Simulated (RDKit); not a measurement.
**Geometry relaxation of Si2NH6ClO**

- system: Si2NH6ClO, SMILES O[SiH2]N[SiH2]Cl
- method: UFF (RDKit 2026.09.1)

The geometry comes from this level: PBE0-D4/def2-TZVP.

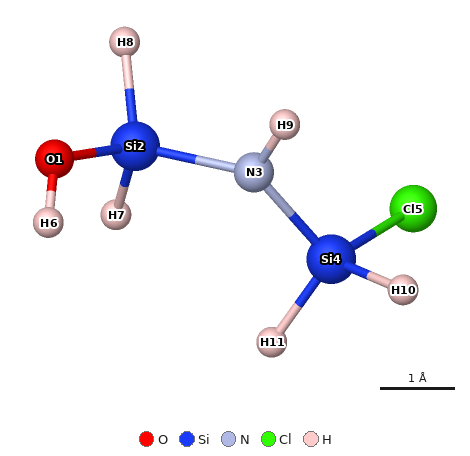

Fig. 1: The structure as given in the input (ball-and-stick view, seen at a tilt; atoms are numbered from 1 in the order of the input). Bond lengths as drawn: Cl–Si 2.06 Å, H–N 1.01 Å, H–O 0.96 Å, H–Si 1.48 to 1.49 Å, N–Si 1.71 to 1.73 Å and O–Si 1.64 Å.

**The input (ff.py)**
```python
import json
import numpy as np
from rdkit import Chem
from rdkit.Chem import AllChem

molecule = Chem.MolFromMolFile("mol.sdf", removeHs=False)
symbols = [a.GetSymbol() for a in molecule.GetAtoms()]
start = molecule.GetConformer().GetPositions().copy()

ff = AllChem.UFFGetMoleculeForceField(molecule)
e0 = ff.CalcEnergy()
print(f"start   E = {e0:.5f} kcal/mol")
path, flag, n = [], 1, 0
while flag and n < 2000:
    flag = ff.Minimize(maxIts=20, forceTol=0.0001)
    n += 20
    path.append((n, ff.CalcEnergy(), molecule.GetConformer().GetPositions().tolist()))
    print(f"{n:5d}   E = {path[-1][1]:.5f} kcal/mol")
print("converged" if flag == 0 else "iteration limit reached")
final = molecule.GetConformer().GetPositions()
for a, p in zip(symbols, final):
    print(f"{a:<2} {p[0]:11.5f} {p[1]:11.5f} {p[2]:11.5f}")
print(f"energy gained {e0 - path[-1][1]:.4f} kcal/mol")
json.dump(dict(symbols=symbols, start=start.tolist(), start_energy=e0, energy=path[-1][1], final=final.tolist(), path=path, success=flag == 0), open("results.json", "w"))
```

**File mol.sdf**
```

     RDKit          3D

 11 10  0  0  0  0  0  0  0  0999 V2000
    0.6914    1.4823   -1.9873 O   0  0  0  0  0  0  0  0  0  0  0  0
    0.2887    1.2816   -0.4080 Si  0  0  0  0  0  4  0  0  0  0  0  0
   -0.6716   -0.1270   -0.1295 N   0  0  0  0  0  0  0  0  0  0  0  0
   -0.3090   -1.4496    0.8915 Si  0  0  0  0  0  4  0  0  0  0  0  0
   -0.9477   -1.1772    2.8339 Cl  0  0  0  0  0  0  0  0  0  0  0  0
    1.2002    0.7892   -2.4105 H   0  0  0  0  0  0  0  0  0  0  0  0
    1.4847    1.0981    0.4531 H   0  0  0  0  0  0  0  0  0  0  0  0
   -0.4563    2.5162   -0.0812 H   0  0  0  0  0  0  0  0  0  0  0  0
   -1.6116   -0.1069   -0.5033 H   0  0  0  0  0  0  0  0  0  0  0  0
   -1.0020   -2.6625    0.4034 H   0  0  0  0  0  0  0  0  0  0  0  0
    1.1584   -1.6172    0.9460 H   0  0  0  0  0  0  0  0  0  0  0  0
  2  1  1  0
  3  2  1  0
  4  3  1  0
  5  4  1  0
  6  1  1  0
  7  2  1  0
  8  2  1  0
  9  3  1  0
 10  4  1  0
 11  4  1  0
M  END
$$$$
```

Machine: 1 thread of Arm Neoverse V2, 24 GiB of memory available, shared host.

Run as:
```bash
python ff.py
```

**Log**
```
start   E = 25.51400 kcal/mol
   20   E = 0.28177 kcal/mol
   40   E = -0.47961 kcal/mol
   60   E = -0.81410 kcal/mol
   80   E = -0.92694 kcal/mol
  100   E = -0.96237 kcal/mol
  120   E = -0.97418 kcal/mol
  140   E = -0.97475 kcal/mol
  160   E = -0.97480 kcal/mol
  180   E = -0.97481 kcal/mol
  200   E = -0.97481 kcal/mol
  220   E = -0.97481 kcal/mol
  240   E = -0.97481 kcal/mol
converged
O      0.39677     1.91087    -1.87550
Si     0.45265     1.03366    -0.40167
N     -0.42672    -0.51541    -0.59691
Si    -0.35360    -1.39472     0.96336
Cl    -1.56051    -0.44428     2.38993
H      0.87866     1.33908    -2.52472
H      1.85560     0.76708    -0.04798
H     -0.17541     1.83494     0.66000
H     -1.42954    -0.27913    -0.76810
H     -0.84778    -2.76499     0.76427
H      1.03508    -1.46010     1.44542
energy gained 26.4888 kcal/mol
```

**Trajectory as extended XYZ (Å, eV, eV/Å), 12 frames, from step=20 to step=240**
```
11
Properties=species:S:1:pos:R:3 step=20 energy=0.01222
O     0.6973    1.6898   -1.9573
Si    0.2490    1.1529   -0.3985
N    -0.6693   -0.3849   -0.5514
Si   -0.2717   -1.4236    0.8546
Cl   -1.0630   -0.6290    2.6340
H     1.2913    0.9698   -2.2905
H     1.4947    0.9773    0.3724
H    -0.5530    2.1813    0.2799
H    -1.7030   -0.1536   -0.5410
H    -0.8351   -2.7568    0.6400
H     1.1881   -1.5962    0.9659
11
Properties=species:S:1:pos:R:3 step=40 energy=-0.02080
O     0.5955    1.7868   -1.9516
Si    0.2983    1.1116   -0.3975
N    -0.5755   -0.4441   -0.5818
Si   -0.2922   -1.4325    0.8862
Cl   -1.1259   -0.5047    2.5685
H     1.2133    1.1401   -2.3832
H     1.5913    0.9047    0.2883
H    -0.5183    2.0464    0.3866
H    -1.5979   -0.2170   -0.6010
H    -0.9188   -2.7437    0.7071
H     1.1554   -1.6206    1.0865
11
Properties=species:S:1:pos:R:3 step=60 energy=-0.03530
O     0.4797    1.8528   -1.9295
Si    0.3651    1.0685   -0.4014
N    -0.4954   -0.4898   -0.5925
Si   -0.3246   -1.4172    0.9307
Cl   -1.3281   -0.4488    2.4998
H     1.0830    1.2693   -2.4589
H     1.7242    0.8358    0.1169
H    -0.3639    1.9402    0.5338
H    -1.5105   -0.2616   -0.7039
H    -0.9089   -2.7513    0.7458
H     1.1046   -1.5707    1.2673
11
Properties=species:S:1:pos:R:3 step=80 energy=-0.04020
O     0.4348    1.8792   -1.9078
Si    0.4065    1.0490   -0.4041
N    -0.4655   -0.5029   -0.5970
Si   -0.3384   -1.4058    0.9453
Cl   -1.4326   -0.4422    2.4537
H     1.0045    1.3130   -2.4890
H     1.7868    0.7996    0.0389
H    -0.2859    1.8839    0.5917
H    -1.4755   -0.2697   -0.7302
H    -0.8835   -2.7563    0.7577
H     1.0741   -1.5207    1.3488
11
Properties=species:S:1:pos:R:3 step=100 energy=-0.04173
O     0.3966    1.9046   -1.8843
Si    0.4443    1.0375   -0.4031
N    -0.4323   -0.5140   -0.5947
Si   -0.3500   -1.4010    0.9611
Cl   -1.5434   -0.4481    2.4001
H     0.9079    1.3425   -2.5201
H     1.8484    0.7767   -0.0422
H    -0.1917    1.8486    0.6445
H    -1.4372   -0.2789   -0.7550
H    -0.8595   -2.7656    0.7624
H     1.0420   -1.4754    1.4394
11
Properties=species:S:1:pos:R:3 step=120 energy=-0.04224
O     0.3996    1.9067   -1.8801
Si    0.4465    1.0353   -0.4025
N    -0.4319   -0.5144   -0.5968
Si   -0.3519   -1.3959    0.9619
Cl   -1.5460   -0.4435    2.3979
H     0.8976    1.3389   -2.5207
H     1.8474    0.7700   -0.0392
H    -0.1880    1.8402    0.6527
H    -1.4357   -0.2793   -0.7637
H    -0.8519   -2.7642    0.7643
H     1.0396   -1.4667    1.4343
11
Properties=species:S:1:pos:R:3 step=140 energy=-0.04227
O     0.3987    1.9101   -1.8762
Si    0.4517    1.0344   -0.4013
N    -0.4275   -0.5147   -0.5968
Si   -0.3530   -1.3951    0.9628
Cl   -1.5572   -0.4444    2.3916
H     0.8801    1.3368   -2.5245
H     1.8540    0.7684   -0.0445
H    -0.1787    1.8370    0.6581
H    -1.4305   -0.2786   -0.7674
H    -0.8488   -2.7647    0.7634
H     1.0364   -1.4621    1.4430
11
Properties=species:S:1:pos:R:3 step=160 energy=-0.04227
O     0.3970    1.9105   -1.8759
Si    0.4520    1.0338   -0.4017
N    -0.4272   -0.5153   -0.5969
Si   -0.3534   -1.3948    0.9632
Cl   -1.5591   -0.4442    2.3907
H     0.8806    1.3391   -2.5243
H     1.8548    0.7673   -0.0472
H    -0.1766    1.8354    0.6593
H    -1.4301   -0.2792   -0.7677
H    -0.8482   -2.7649    0.7643
H     1.0355   -1.4607    1.4443
11
Properties=species:S:1:pos:R:3 step=180 energy=-0.04227
O     0.3970    1.9107   -1.8757
Si    0.4524    1.0338   -0.4017
N    -0.4269   -0.5153   -0.5969
Si   -0.3535   -1.3948    0.9633
Cl   -1.5599   -0.4443    2.3903
H     0.8793    1.3389   -2.5246
H     1.8553    0.7673   -0.0475
H    -0.1760    1.8352    0.6596
H    -1.4298   -0.2791   -0.7679
H    -0.8480   -2.7649    0.7642
H     1.0353   -1.4605    1.4450
11
Properties=species:S:1:pos:R:3 step=200 energy=-0.04227
O     0.3968    1.9108   -1.8755
Si    0.4526    1.0337   -0.4017
N    -0.4268   -0.5154   -0.5969
Si   -0.3536   -1.3947    0.9633
Cl   -1.5604   -0.4443    2.3900
H     0.8788    1.3391   -2.5247
H     1.8555    0.7671   -0.0479
H    -0.1755    1.8350    0.6599
H    -1.4296   -0.2791   -0.7681
H    -0.8478   -2.7650    0.7643
H     1.0351   -1.4602    1.4453
11
Properties=species:S:1:pos:R:3 step=220 energy=-0.04227
O     0.3968    1.9109   -1.8755
Si    0.4526    1.0337   -0.4017
N    -0.4267   -0.5154   -0.5969
Si   -0.3536   -1.3947    0.9634
Cl   -1.5605   -0.4443    2.3899
H     0.8787    1.3391   -2.5247
H     1.8556    0.7671   -0.0480
H    -0.1754    1.8350    0.6600
H    -1.4295   -0.2791   -0.7681
H    -0.8478   -2.7650    0.7643
H     1.0351   -1.4601    1.4454
11
Properties=species:S:1:pos:R:3 step=240 energy=-0.04227
O     0.3968    1.9109   -1.8755
Si    0.4526    1.0337   -0.4017
N    -0.4267   -0.5154   -0.5969
Si   -0.3536   -1.3947    0.9634
Cl   -1.5605   -0.4443    2.3899
H     0.8787    1.3391   -2.5247
H     1.8556    0.7671   -0.0480
H    -0.1754    1.8349    0.6600
H    -1.4295   -0.2791   -0.7681
H    -0.8478   -2.7650    0.7643
H     1.0351   -1.4601    1.4454
```

**Results in brief**

| quantity | value |
| --- | --- |
| outcome | converged |
| total energy | −0.001553 hartree |
| peak memory | 0.074 GiB |

Run time: the RDKit run behind this (11 atoms in its input) took 0.16 s (wall time) on one thread of Arm Neoverse V2. The machine was shared with other jobs, which can slow a run.
